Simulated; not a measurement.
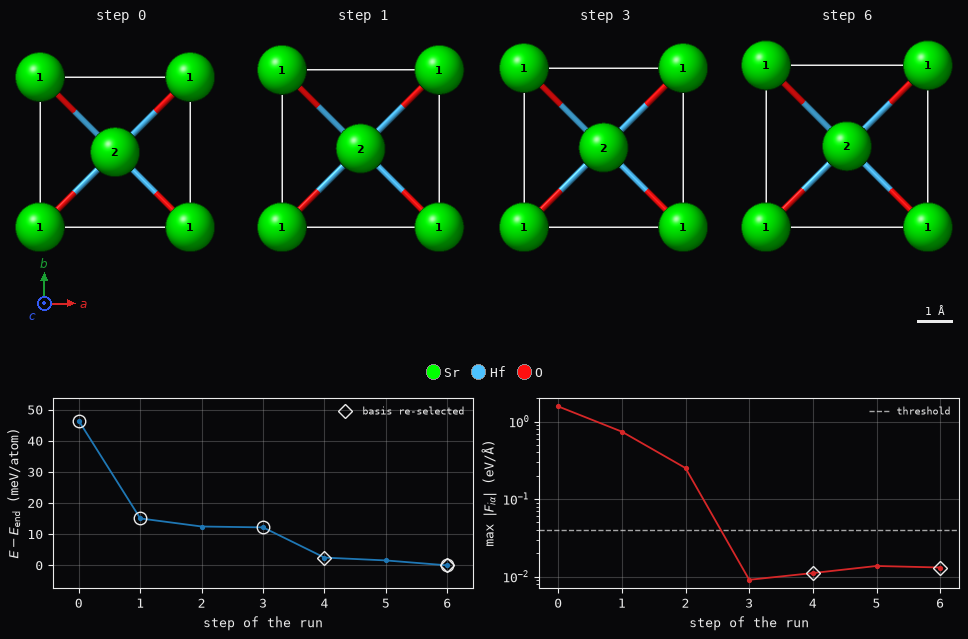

Frames of a relaxation of crystalline Sr$_{2}$HfO$_{2}$ (a generated structure, set up in P4/mmm) (coarse preliminary run), marked on the history of the run. A ball-and-stick model of the cell of the calculation, seen along the c axis.

Theory: DFT PBE, scalar-relativistic, plane waves, PAW. (plane-wave cutoff 420 eV; k-point mesh 4 × 4 × 4; occupations gaussian; smearing width 0.1 eV; no spin polarisation; cell and atoms relaxed; force threshold 0.04 eV/Å; at most 70 steps)

Question: Describe the path.

Answer: Over 4 accepted moves (6 points after the start) the energy falls by 46.4 meV per atom. Largest force component: 1.6 eV/Å at the start, 0.013 eV/Å at the end. Pressure: 4.13 GPa at the start and 0.16 GPa at the end. The SCF was repeated twice at an unchanged geometry on a basis and grid sized afresh for the cell, which shifted the energy by 9.7 meV per atom at most. The largest moves relative to the cell, 0.017 Å, are those of O atoms. Hf and Sr stay in place. The volume changes by +17.0 %, with a = b 4.369 → 4.710 Å (+7.8 %), c 6.088 → 6.128 Å (+0.7 %). Among the contacts that change: Sr–Sr 3.089 → 3.331 Å, Hf–O 3.163 → 3.403 Å, O–O 1.356 → 1.399 Å, Hf–Sr 3.044 → 3.064 Å. The space group stays P4/mmm (No. 123). Energy changes below include the shifts from bases selected anew. From step 0 to 1: volume +11.5 %, energy −31.3 meV per atom. From step 1 to 3: O atoms move most (0.02 Å), volume +1.6 %, energy −2.9 meV per atom. From step 3 to 6: volume +3.3 %, energy −12.2 meV per atom.

```tsv
step	E − E(0), meV/atom	largest force component, eV/Å	pressure, GPa	volume, Å³/atom	note
0	0.00	1.5667	4.13	23.237	
1	-31.35	0.7397	0.41	25.914	
2	-33.95	0.2509	0.06	26.306	
3	-34.23	0.0091	-0.01	26.333	
4	-43.94	0.0111	0.49	26.333	same geometry, new basis
5	-44.85	0.0137	0.13	27.192	
6	-46.43	0.0131	0.16	27.192	same geometry, new basis
```

The PBE cell relaxation behind this (5 atoms in its input) took 39 s (wall time) on one thread of Arm Neoverse V1, with a peak memory of 0.41 GiB. Launch command: `dft run input.yaml --threads 1 --pin off --max-ram 2048MiB --backend cpu --events-out ev --progress --plain --runs-dir out`. The host was shared, and the program was a development build.
